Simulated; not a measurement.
# Cl on Ni(100): change of the work function

Aim: the work function of Ni(100) at several coverages of Cl (hollow site), and the dipole that each adsorbate carries.

Program: an electronic-structure code. Level of theory: plane-wave DFT, PBE, built-in PAW. Results are calculated unless marked as measured.

## Step 1: The starting structure

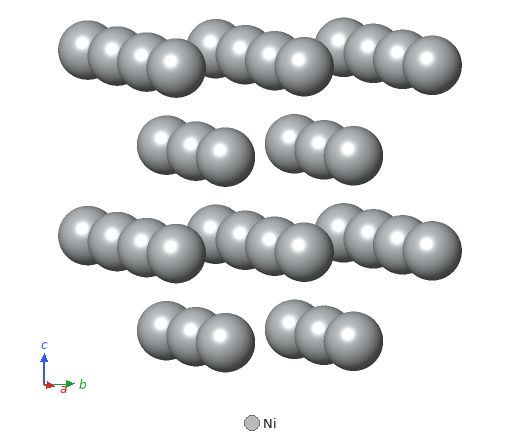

The cell as given, from the side, with the c axis up (nickel light grey). 3×2×1 cells are drawn. Some periodic images of atoms are drawn too.

The cell holds 4 atoms: 4 Ni. Cell: a = 2.489 Å, b = 2.489 Å, c = 23.280 Å, α = 90.0°, β = 90.0°, γ = 90.0°. Vacuum lies along c.

## Step 2: The clean slab

The bare slab comes first, as the zero from which every change is counted. The two lowest layers are held at bulk places and the upper ones relax. The dipole correction removes the false field that a one-sided slab makes across the periodic vacuum, so each face gets a flat vacuum level of its own.

Contents of input.yaml:

```yaml
crystal:
  lattice:
    - [2.4890158698, 0.0, 0.0]
    - [0.0, 2.4890158698, 0.0]
    - [0.0, 0.0, 23.28]
  atoms:
    - { symbol: Ni, position: [0.5, 0.5, 0.3865979381], spin: 0.7 }
    - { symbol: Ni, position: [0.0, 0.0, 0.4621993127], spin: 0.7 }
    - { symbol: Ni, position: [0.5, 0.5, 0.5378006873], spin: 0.7 }
    - { symbol: Ni, position: [0.0, 0.0, 0.6134020619], spin: 0.7 }
magnetization:
  spin_polarized: true
kpoints:
  mp_grid: { grid: [12, 12, 1] }
hamiltonian:
  xc: pbe
scf:
  occupations: { method: fermi_dirac, width: 0.1 }
  convergence: { dr2_threshold: 1.0e-08 }
efield:
  axis: 3
  dipole_correction: true
  ramp_position: 0.97
  ramp_width: 0.06
relax:
  f_tol: 0.02
  max_steps: 60
  constraints: [{ sites: [0, 1] }]
output:
  write_potential: true
  write_density: true
  volumetric_format: npy
```

Launch:

```bash
> dft run input.yaml --threads 4 --pin off --max-ram 16384MiB --backend cpu --events-out ev --progress --plain --runs-dir out
```

Numbers of over 12 decimals in the logs are rounded to 6 here.

The log of the run:

```text
Engine: dft, aarch64-unknown-linux-gnu
Pseudopotentials: kind: paw
Pseudopotential: Ni, paw, valence charge 18, recommended cutoff 420 eV (normal), Ni.paw
Functional definition: PBE
  parameter kappa = 0.804
  parameter beta = 0.066725
  exchange = pbe_x(kappa = kappa, mu = beta*pi^2/3)
  correlation = pbe_c(beta = beta)
Crystal: 4 atoms, lattice volume = 144.224 Å³
Basis set: ecut = 420 eV, 2797 PW (Γ), exchange–correlation on 36×36×320 points (8 copies of the dense FFT grid, shifted against one another)
Bands: 45, of which v1, the nominal top of the filled ones, is band 36 counted from 1 (35 counted from 0)
Symmetry: 8 space group operations
k-points: 28 of 144
Non-local potential: Ni, projectors of the file, l = 0: 3, l = 1: 2, l = 2: 3, l = 3: 1
PAW form: soft (Blöchl's): semilocal exchange-correlation on the pseudo side does not see the compensation charge
PAW one-centre angular grid: Ni, 590 points (default); XC on 64 Gauss nodes
Initial density: superposition of atomic densities (neutral atoms: chi_scale 0, normalization atom)
Starting moments: Σ|m| = 2.8 μB on 4 of 4 sites
Initial wavefunctions: pseudopotential atomic-orbital guess
Functional: x = pbe(κ = 0.804, μ = 0.219515), c = pbe(β = 0.066725)
SCF iter   1: F=—  HF=-23353.273584 eV  |F-HF|=—  |Δ(HF+E_count)|=         —  Δρ=2.27e-2 (↑1.48e-2 ↓2.27e-2)  dr2=3.71e0  dr2_m=2.44e-1  M=2.982 μB ∫|m|=3.119 μB  β_m=1.00  ethr=3.10e-3  p=-0.000 e·Å  D=-6.64e-14 V/Å  ΔV_dip=0.00 eV  dr2_dipole=1.59e-8  V_vac-E_F(+/−)=7.12/7.12 eV  ⟨swp⟩=12.1  Hψ=13190  notcnv=0  defer=20
Mixer restart at iter 1: flushing history
efield: sawtooth ramp at fractional position 0.9700 (set: `efield.ramp_position`, or a place that a band, a saddle search or an elastic batch's reference lends), width 0.0600; the density the first Hamiltonian is built on has a dipole p = -0.000 e·Å; the dipole correction subtracts the counter field D = -6.64e-14 V/Å, which shifts the + side's vacuum level by +0.00 eV against the − side's; the planar-averaged density in the ramp window peaks in size at 2.1e-5 e/Å³
preconditioner: auto → LDOS  [metal: Δε(μ)=0.011 eV  Ē_g=6.947 eV  σ=0.100 eV  W_gap=0.03  n_scr=18 (ndim 8)  ℏωp=19.6 eV  f_vac=0.627  D(μ)=8.52/eV (n_scr^D=84)]
spin=Collinear: LDOS preconditioning applied to the charge; magnetization (m = ρ↑ − ρ↓) channel mixes plain (no charge-response kernel on spin).
SCF iter   2: F=—  HF=-23353.965802 eV  |F-HF|=—  |Δ(HF+E_count)|=   6.92e-1  Δρ=1.21e-2 (↑1.21e-2 ↓9.33e-3)  dr2=7.32e-1  dr2_m=5.55e-3  M=2.942 μB ∫|m|=3.205 μB  β_m=0.33  ethr=3.10e-3  p=-0.000 e·Å  D=-5.03e-4 V/Å  ΔV_dip=0.01 eV  dr2_dipole=3.44e-4  V_vac-E_F(+/−)=6.25/6.24 eV  ⟨swp⟩=2.6  Hψ=4391  notcnv=0  defer=71
density mixer auto → msr1: a metal under ldos (density of states about μ 3.98 of a free-electron gas's, 18 screened modes)
SCF iter   3: F=—  HF=-23355.551918 eV  |F-HF|=—  |Δ(HF+E_count)|=    1.59e0  Δρ=4.88e-3 (↑4.88e-3 ↓4.71e-3)  dr2=1.34e-1  dr2_m=2.77e-3  M=2.939 μB ∫|m|=3.247 μB  β_m=0.46  ethr=1.02e-3  p=0.000 e·Å  D=3.79e-5 V/Å  ΔV_dip=-0.00 eV  dr2_dipole=3.40e-4  V_vac-E_F(+/−)=5.73/5.73 eV  ⟨swp⟩=3.0  Hψ=4152  notcnv=0  defer=71
SCF iter   4: F=—  HF=-23356.854318 eV  |F-HF|=—  |Δ(HF+E_count)|=         —  Δρ=5.23e-3 (↑4.55e-3 ↓5.23e-3)  dr2=8.94e-2  dr2_m=2.31e-3  M=2.908 μB ∫|m|=3.268 μB  β_m=0.46  ethr=1.86e-4  p=0.000 e·Å  D=3.25e-4 V/Å  ΔV_dip=-0.01 eV  dr2_dipole=2.72e-4  V_vac-E_F(+/−)=5.25/5.26 eV  ⟨swp⟩=3.1  Hψ=4802  notcnv=0  defer=73
SCF iter   5: F=—  HF=-23357.159715 eV  |F-HF|=—  |Δ(HF+E_count)|=   3.05e-1  Δρ=4.07e-3 (↑1.37e-3 ↓4.07e-3)  dr2=2.79e-2  dr2_m=4.11e-3  M=2.834 μB ∫|m|=3.203 μB  β_m=0.73  ethr=1.24e-4  p=0.000 e·Å  D=4.54e-4 V/Å  ΔV_dip=-0.01 eV  dr2_dipole=8.32e-6  V_vac-E_F(+/−)=5.09/5.10 eV  ⟨swp⟩=2.2  Hψ=4058  notcnv=0  defer=82
SCF iter   6: F=—  HF=-23357.242206 eV  |F-HF|=—  |Δ(HF+E_count)|=   8.25e-2  Δρ=3.24e-3 (↑1.11e-3 ↓3.24e-3)  dr2=1.63e-2  dr2_m=1.92e-3  M=2.757 μB ∫|m|=3.129 μB  β_m=0.87  ethr=3.88e-5  p=0.000 e·Å  D=5.28e-6 V/Å  ΔV_dip=-0.00 eV  dr2_dipole=5.76e-6  V_vac-E_F(+/−)=4.96/4.96 eV  ⟨swp⟩=2.1  Hψ=4145  notcnv=0  defer=90
SCF iter   7: F=—  HF=-23357.242451 eV  |F-HF|=—  |Δ(HF+E_count)|=   2.45e-4  Δρ=1.82e-3 (↑1.56e-3 ↓1.82e-3)  dr2=9.87e-3  dr2_m=8.37e-5  M=2.755 μB ∫|m|=3.127 μB  β_m=0.66  ethr=2.26e-5  p=0.000 e·Å  D=3.27e-4 V/Å  ΔV_dip=-0.01 eV  dr2_dipole=7.54e-5  V_vac-E_F(+/−)=4.88/4.89 eV  ⟨swp⟩=2.4  Hψ=4725  notcnv=0  defer=98
SCF iter   8: F=—  HF=-23357.240247 eV  |F-HF|=—  |Δ(HF+E_count)|=   2.20e-3  Δρ=2.55e-4 (↑1.49e-4 ↓2.55e-4)  dr2=1.70e-4  dr2_m=2.56e-5  M=2.755 μB ∫|m|=3.126 μB  β_m=0.74  ethr=1.37e-5  p=-0.000 e·Å  D=-1.23e-5 V/Å  ΔV_dip=0.00 eV  dr2_dipole=2.02e-6  V_vac-E_F(+/−)=4.91/4.91 eV  ⟨swp⟩=2.0  Hψ=3863  notcnv=0  defer=95
SCF iter   9: F=—  HF=-23357.240285 eV  |F-HF|=—  |Δ(HF+E_count)|=   3.76e-5  Δρ=2.28e-4 (↑1.75e-4 ↓2.28e-4)  dr2=8.95e-5  dr2_m=2.42e-5  M=2.752 μB ∫|m|=3.123 μB  β_m=0.72  ethr=2.35e-7  p=0.000 e·Å  D=1.30e-4 V/Å  ΔV_dip=-0.00 eV  dr2_dipole=5.69e-6  V_vac-E_F(+/−)=4.89/4.89 eV  ⟨swp⟩=3.1  Hψ=5271  notcnv=0  defer=95
SCF iter  10: F=—  HF=-23357.240274 eV  |F-HF|=—  |Δ(HF+E_count)|=   1.09e-5  Δρ=1.36e-4 (↑1.03e-4 ↓1.36e-4)  dr2=4.25e-5  dr2_m=4.06e-6  M=2.751 μB ∫|m|=3.123 μB  β_m=0.67  ethr=1.24e-7  p=-0.000 e·Å  D=-5.54e-5 V/Å  ΔV_dip=0.00 eV  dr2_dipole=1.87e-7  V_vac-E_F(+/−)=4.88/4.88 eV  ⟨swp⟩=2.4  Hψ=4528  notcnv=0  defer=95
SCF iter  11: F=—  HF=-23357.240265 eV  |F-HF|=—  |Δ(HF+E_count)|=   9.06e-6  Δρ=4.36e-5 (↑3.22e-5 ↓4.36e-5)  dr2=6.02e-6  dr2_m=2.16e-7  M=2.751 μB ∫|m|=3.123 μB  β_m=0.74  ethr=5.90e-8  p=-0.000 e·Å  D=-1.22e-5 V/Å  ΔV_dip=0.00 eV  dr2_dipole=2.13e-7  V_vac-E_F(+/−)=4.88/4.88 eV  ⟨swp⟩=2.1  Hψ=3389  notcnv=0  defer=95
SCF iter  12: F=—  HF=-23357.240265 eV  |F-HF|=—  |Δ(HF+E_count)|=   8.11e-7  Δρ=7.83e-6 (↑5.13e-6 ↓7.83e-6)  dr2=2.13e-7  dr2_m=3.28e-8  M=2.751 μB ∫|m|=3.123 μB  β_m=0.71  ethr=8.36e-9  p=-0.000 e·Å  D=-6.07e-7 V/Å  ΔV_dip=0.00 eV  dr2_dipole=4.93e-9  V_vac-E_F(+/−)=4.88/4.88 eV  ⟨swp⟩=2.5  Hψ=4576  notcnv=0  defer=95
SCF iter  13: F=—  HF=-23357.240266 eV  |F-HF|=—  |Δ(HF+E_count)|=   2.53e-7  Δρ=4.72e-6 (↑3.25e-6 ↓4.72e-6)  dr2=1.06e-8  dr2_m=1.72e-8  M=2.751 μB ∫|m|=3.123 μB  β_m=0.85  ethr=2.96e-10  p=-0.000 e·Å  D=-1.92e-7 V/Å  ΔV_dip=0.00 eV  dr2_dipole=6.69e-11  V_vac-E_F(+/−)=4.88/4.88 eV  ⟨swp⟩=2.6  Hψ=4081  notcnv=0  defer=95
[...]
spin=Collinear: LDOS preconditioning applied to the charge; magnetization (m = ρ↑ − ρ↓) channel mixes plain (no charge-response kernel on spin).
SCF iter   2: F=—  HF=-23357.251606 eV  |F-HF|=—  |Δ(HF+E_count)|=   2.08e-3  Δρ=4.93e-4 (↑4.93e-4 ↓4.31e-4)  dr2=2.42e-3  dr2_m=1.26e-5  M=2.753 μB ∫|m|=3.125 μB  β_m=0.33  ethr=1.74e-5  p=0.001 e·Å  D=8.92e-4 V/Å  ΔV_dip=-0.02 eV  dr2_dipole=6.01e-4  V_vac-E_F(+/−)=4.85/4.87 eV  ⟨swp⟩=2.0  Hψ=4020  notcnv=0  defer=97
density mixer auto → msr1: a metal under ldos (density of states about μ 3.61 of a free-electron gas's, 18 screened modes)
SCF iter   3: F=—  HF=-23357.251435 eV  |F-HF|=—  |Δ(HF+E_count)|=   1.70e-4  Δρ=4.88e-4 (↑4.88e-4 ↓2.49e-4)  dr2=7.45e-4  dr2_m=9.23e-5  M=2.753 μB ∫|m|=3.125 μB  β_m=0.45  ethr=3.36e-6  p=0.001 e·Å  D=1.05e-3 V/Å  ΔV_dip=-0.02 eV  dr2_dipole=1.32e-4  V_vac-E_F(+/−)=4.85/4.87 eV  ⟨swp⟩=1.7  Hψ=2899  notcnv=0  defer=97
SCF iter   4: F=—  HF=-23357.251505 eV  |F-HF|=—  |Δ(HF+E_count)|=   7.03e-5  Δρ=2.40e-4 (↑2.32e-4 ↓2.40e-4)  dr2=9.17e-5  dr2_m=6.34e-5  M=2.751 μB ∫|m|=3.123 μB  β_m=0.53  ethr=1.03e-6  p=0.000 e·Å  D=5.67e-4 V/Å  ΔV_dip=-0.01 eV  dr2_dipole=1.16e-5  V_vac-E_F(+/−)=4.86/4.88 eV  ⟨swp⟩=1.7  Hψ=3009  notcnv=0  defer=97
SCF iter   5: F=—  HF=-23357.251553 eV  |F-HF|=—  |Δ(HF+E_count)|=   4.73e-5  Δρ=1.13e-4 (↑1.13e-4 ↓1.13e-4)  dr2=1.01e-5  dr2_m=1.59e-5  M=2.750 μB ∫|m|=3.121 μB  β_m=0.77  ethr=1.27e-7  p=0.000 e·Å  D=2.75e-4 V/Å  ΔV_dip=-0.01 eV  dr2_dipole=3.83e-6  V_vac-E_F(+/−)=4.88/4.88 eV  ⟨swp⟩=2.0  Hψ=4028  notcnv=0  defer=97
SCF iter   6: F=—  HF=-23357.251569 eV  |F-HF|=—  |Δ(HF+E_count)|=   1.68e-5  Δρ=7.85e-5 (↑5.67e-5 ↓7.85e-5)  dr2=3.06e-5  dr2_m=6.48e-7  M=2.749 μB ∫|m|=3.121 μB  β_m=0.66  ethr=1.40e-8  p=0.000 e·Å  D=1.79e-5 V/Å  ΔV_dip=-0.00 eV  dr2_dipole=5.26e-6  V_vac-E_F(+/−)=4.88/4.88 eV  ⟨swp⟩=2.9  Hψ=5168  notcnv=0  defer=97
SCF iter   7: F=—  HF=-23357.251567 eV  |F-HF|=—  |Δ(HF+E_count)|=   2.72e-6  Δρ=2.43e-5 (↑2.43e-5 ↓2.06e-5)  dr2=3.46e-6  dr2_m=1.90e-7  M=2.749 μB ∫|m|=3.120 μB  β_m=0.58  ethr=1.40e-8  p=0.000 e·Å  D=3.63e-5 V/Å  ΔV_dip=-0.00 eV  dr2_dipole=8.58e-7  V_vac-E_F(+/−)=4.88/4.88 eV  ⟨swp⟩=2.1  Hψ=4407  notcnv=0  defer=97
SCF iter   8: F=—  HF=-23357.251567 eV  |F-HF|=—  |Δ(HF+E_count)|=   1.71e-7  Δρ=1.64e-5 (↑7.45e-6 ↓1.64e-5)  dr2=4.31e-7  dr2_m=7.83e-8  M=2.749 μB ∫|m|=3.120 μB  β_m=0.56  ethr=4.80e-9  p=0.000 e·Å  D=4.07e-5 V/Å  ΔV_dip=-0.00 eV  dr2_dipole=1.86e-8  V_vac-E_F(+/−)=4.88/4.88 eV  ⟨swp⟩=2.3  Hψ=3810  notcnv=0  defer=97
SCF iter   9: F=—  HF=-23357.251567 eV  |F-HF|=—  |Δ(HF+E_count)|=   2.09e-7  Δρ=6.24e-6 (↑6.24e-6 ↓6.00e-6)  dr2=8.28e-8  dr2_m=2.06e-8  M=2.748 μB ∫|m|=3.120 μB  β_m=0.54  ethr=5.99e-10  p=0.000 e·Å  D=3.78e-5 V/Å  ΔV_dip=-0.00 eV  dr2_dipole=2.72e-9  V_vac-E_F(+/−)=4.88/4.88 eV  ⟨swp⟩=2.8  Hψ=4699  notcnv=0  defer=97
SCF iter  10: F=—  HF=-23357.251567 eV  |F-HF|=—  |Δ(HF+E_count)|=   6.34e-9  Δρ=4.09e-6 (↑1.47e-6 ↓4.09e-6)  dr2=1.12e-8  dr2_m=8.04e-9  M=2.748 μB ∫|m|=3.120 μB  β_m=0.58  ethr=1.15e-10  p=0.000 e·Å  D=4.37e-5 V/Å  ΔV_dip=-0.00 eV  dr2_dipole=1.51e-10  V_vac-E_F(+/−)=4.88/4.88 eV  ⟨swp⟩=2.6  Hψ=4378  notcnv=0  defer=97
SCF iter  11: F=—  HF=-23357.251567 eV  |F-HF|=—  |Δ(HF+E_count)|=   2.99e-8  Δρ=1.39e-6 (↑1.36e-6 ↓1.39e-6)  dr2=4.68e-9  dr2_m=1.47e-9  M=2.748 μB ∫|m|=3.120 μB  β_m=0.55  ethr=1.56e-11  p=0.000 e·Å  D=4.29e-5 V/Å  ΔV_dip=-0.00 eV  dr2_dipole=9.23e-10  V_vac-E_F(+/−)=4.88/4.88 eV  ⟨swp⟩=2.4  Hψ=4299  notcnv=0  defer=97
SCF iter  12: F=-23357.251567 eV  HF=-23357.251567 eV  |F-HF|=5.46e-10  |Δ(HF+E_count)|=  4.22e-10  Δρ=7.51e-7 (↑2.52e-7 ↓7.51e-7)  dr2=3.17e-9  dr2_m=1.71e-10  M=2.748 μB ∫|m|=3.120 μB  ethr=6.50e-12  p=0.000 e·Å  D=4.46e-5 V/Å  ΔV_dip=-0.00 eV  dr2_dipole=5.60e-10  V_vac-E_F(+/−)=4.88/4.88 eV  ⟨swp⟩=6.8  Hψ=16903  notcnv=0
SCF 3 converged in 12 iterations: F = -23357.251567 eV  dr2 = 3.17e-9
  greatest PAW one-centre occupation: 1.001 electrons in one spin orbital (limit 2), on the Ni atom at site 3 (counted from 0), in its partial waves of l = 1
relax step   3: F+E_penalty+E_count = -23357.25156682 eV  Δ(F+E_penalty+E_count) = -4.782e-3 eV  max|allowed force component| = 1.641e-2 eV/Å  Δτ_max = 0.0268 Å  (12 SCF iters, accepted)
NSCF: frozen V_eff on 28 k-points
the band table was solved once a step of the walk had ended and its energy, with any forces and stress, was formed, with the checks that follow a solve (14613 applications of the Hamiltonian). They found nothing against the state; the energy, forces and stress were not computed again (output.eigenvalues in the input reference)
WARN: The output density's exchange-correlation potential varies sharply where the density is thin. Do not read a vacuum level from v_tot or v_xc, or from such a field of the output density. On a cell that repeats whose density bears no net charge and no dipole along the vacuum's axis use v_es (v_loc + v_h of the components); under efield.dipole_correction with no amplitude use v_es + v_field, which holds any externa [...]
SCF converged after 12 iterations
Magnetization: 2.7484 μB (37.3742 up, 34.6258 down)
Absolute magnetization: 3.1226 μB (∫|ρ↑−ρ↓|, with the PAW one-centre terms)
Spin contamination: 0.0390 ħ² per cell (⟨S²⟩ above its minimum at these occupations)
Per-site moments (μB) at R_I (Å): [(0.762882, 1.026719), (0.693008, 1.026719), (0.696430, 1.007501), (0.757957, 1.007501)]
Free energy (F): -23357.251567 eV
Harris-Foulkes:  -23357.251567 eV  (|F-HF|=5.46e-10)
Internal energy: -23357.011351 eV  (E = F + TS)
E sigma→0 (E₀):  -23357.131459 eV
Entropy (-TS):   -0.240216 eV (-60.054 meV/atom)
Fermi energy:    2.140071 eV
Dipole field:    D = 0.000007 V/Å  (p = 0.000006 e·Å, saw-weighted, corrected)
Work function:   Φ+ = 4.8828 eV   Φ− = 4.8830 eV
Levels:          The Fermi level and band energies are counted from a zero that moves with the ramp; work functions are not
--- Per-component energies (eV) ---
  E_band       = -2276.906321
  E_kinetic    = 1125.839521
  E_local      = -160320.726058  (includes V_loc(G=0)·N_el)
  E_nonlocal   = 2550.732742
  E_hartree    = 78456.156364
  E_xc         = -335.347096
  E_vxc        = -432.080370  (∫ρ·V_xc dr)
  E_paw        = -6525.524441  (= ΣΔE_a)
  E_vpaw       = -2112.983663  (= ΣTr[D̂ρ^β])
  E_aug_tail   = 0.002110  (compensation charges beyond the density's cutoff)
  E_efield     = 0.000000  (sawtooth field / dipole correction)
  E_vefield    = 0.000003  (∫n·V_field dr)
  E_ewald      = 61691.855507
  E_smearing   = -0.240216  (= −TS)
  E_closure    = 0.000000  (closes the sum)
  Σ components = -23357.251567   (vs F -23357.251567, Δ=0.00e0)
--- Forces (eV/Å), atoms counted from 1 ---
  atom   1  Ni    -0.00000000     0.00000000     0.33191270
  atom   2  Ni    -0.00000000     0.00000000    -0.32933477
  atom   3  Ni    -0.00000000     0.00000000    -0.01641471
  atom   4  Ni     0.00000000     0.00000000     0.01384867
  max |Σ_I F_I| component: 1.19e-5 eV/Å
--- Band table (eV; the first three rows and the last of 56) ---
  k-point 0 ↑: bands = [... 32 lower, 1.1728, 1.2119, 1.2119, 1.4613, 1.5649, 1.5845, 1.5845, 2.2601, ... 5 higher]
  k-point 1 ↑: bands = [... 32 lower, 0.9720, 1.0134, 1.3137, 1.3535, 1.3948, 1.5289, 1.6083, 2.6289, ... 5 higher]
  k-point 2 ↑: bands = [... 32 lower, 0.8601, 0.8667, 1.2735, 1.3092, 1.4367, 1.5181, 1.6057, 3.3597, ... 5 higher]
  k-point 27 ↓: bands = [... 32 lower, 2.4956, 2.5557, 2.7827, 2.8183, 5.6265, 5.6265, 8.0826, 8.0826, ... 5 higher]
--- Relaxed structure (3 steps of the walk, 3 accepted, 0 SCFs on fresh bases) ---
  F+E_penalty+E_count = -23357.25156682 eV   max|allowed force component| = 1.641e-2 eV/Å
  atoms:
    - { symbol: Ni, position: [0.5, 0.5, 0.386598] }
    - { symbol: Ni, position: [0.0, 0.0, 0.4621993127] }
    - { symbol: Ni, position: [0.5, 0.5, 0.538752] }
    - { symbol: Ni, position: [0, 0.0, 0.611496] }
```

The job ended after 45 s (4 threads of Arm Neoverse V1, shared host; peak memory 0.6 GiB; 2.9 min of CPU time).

The steps of the relaxation:

```
step  energy less that of the first step (eV)  largest force component (eV/Å)
   1                                   0.0000                          0.3940
   2                                  -0.0065                          0.2673
   3                                  -0.0113                          0.0164
```

The run keeps the 8 symmetry operations that it works with, so distortions that break them were not tested.

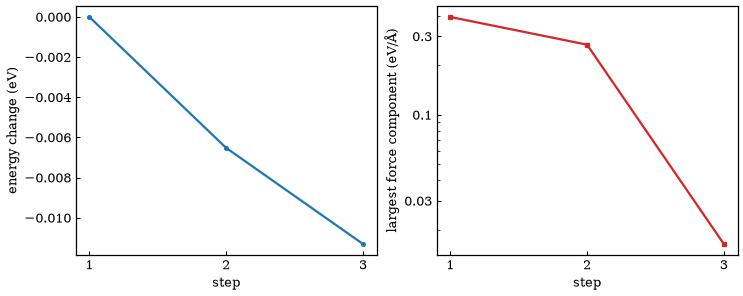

Energy and largest force along the relaxation.

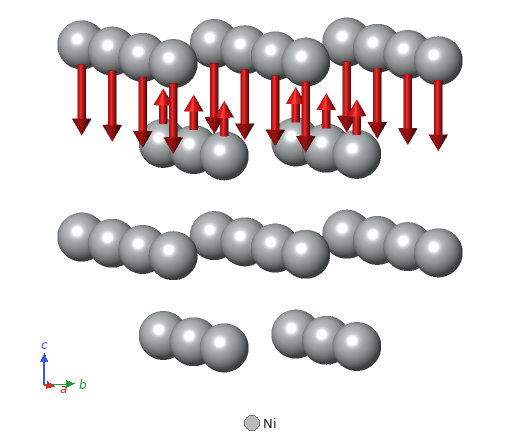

Displacements in the relaxation, exaggerated; the longest in the cell stands for 0.04 Å. 3×2×1 cells are drawn. Some periodic images of atoms are drawn too.

The atoms that moved most (Å):

```
atom     dx     dy      dz  length
 Ni4  0.000  0.000  -0.044   0.044
 Ni3  0.000  0.000   0.022   0.022
```

The relaxed structure:

```cif
data_structure
_symmetry_space_group_name_H-M 'P 1'
_symmetry_Int_Tables_number 1
_cell_length_a 2.4890
_cell_length_b 2.4890
_cell_length_c 23.2800
_cell_angle_alpha 90.000
_cell_angle_beta 90.000
_cell_angle_gamma 90.000
_cell_volume 144.22
loop_
_atom_site_label
_atom_site_type_symbol
_atom_site_fract_x
_atom_site_fract_y
_atom_site_fract_z
_atom_site_occupancy
Ni1 Ni 0.50000 0.50000 0.38660 1
Ni2 Ni 0.00000 0.00000 0.46220 1
Ni3 Ni 0.50000 0.50000 0.53875 1
Ni4 Ni 0.00000 0.00000 0.61150 1
```

Numbers from this step:

```
energy at zero smearing   : -23357.1315 eV
total moment              : 2.748 μB
site moments              : 0.7629, 0.6930, 0.6964, 0.7580 μB
work function, upper face : 4.883 eV
dipole along the normal   : 5.64e-6 e·Å
```

Running mean over 1.76 Å of the planar mean; the ramp of the sawtooth is left out. The electron's electrostatic potential energy less the Fermi level by z:

```
z (Å)  electron's electrostatic potential energy less the Fermi level (eV)
    3                                                                 4.88
    4                                                                 4.88
    5                                                                 4.88
    6                                                                 4.84
    7                                                                 4.38
    8                                                                -1.70
    9                                                                -9.86
   10                                                                -10.3
   11                                                                -10.3
   12                                                                -10.2
   13                                                                -10.9
   14                                                                -10.5
   15                                                                -4.60
   16                                                                 3.97
   17                                                                 4.81
   18                                                                 4.88
   19                                                                 4.88
   20                                                                 4.88
```

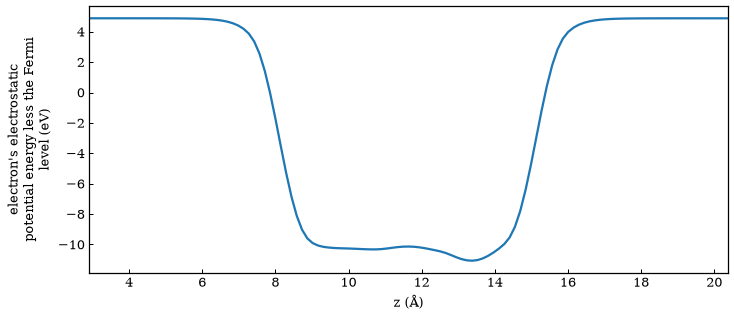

Electron's electrostatic potential energy less the Fermi level against z.

Site moment by atom:

```
atom  site moment (μB)
 Ni1             0.763
 Ni2             0.693
 Ni3             0.696
 Ni4             0.758
```

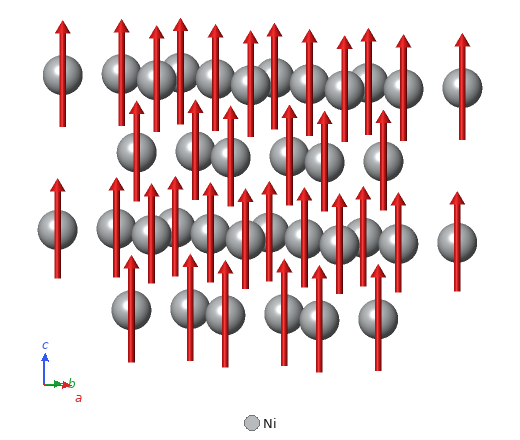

Site moment as arrows, the longest 0.763 μB. Up and down stand for the sign. Arrows give size and sign along the axis of quantisation, drawn up and down the page. 3×2×1 cells are drawn. Some periodic images of atoms are drawn too.

The relaxation took 3 steps and lowered the energy by 0.011 eV; the largest force on the free atoms ends at 0.016 eV/Å.

The work function of the upper face is 4.88 eV.

[end of part 1 of 4]

[Logs are printed without paths, hosts, clocks, repeated set-up lines and the standing remarks that a program may print on its own settings, such as how far it seeks lower states.]

[Hosts, paths, dates, database ids (printed as entryN), source tags and the programs' standing remarks are cut or masked in the printed files.]

[Maps of the electrostatic potential energy from the program leave out the sawtooth potential of an applied field or a dipole correction, so their vacuum need not be flat; planar profiles and work functions include it.]
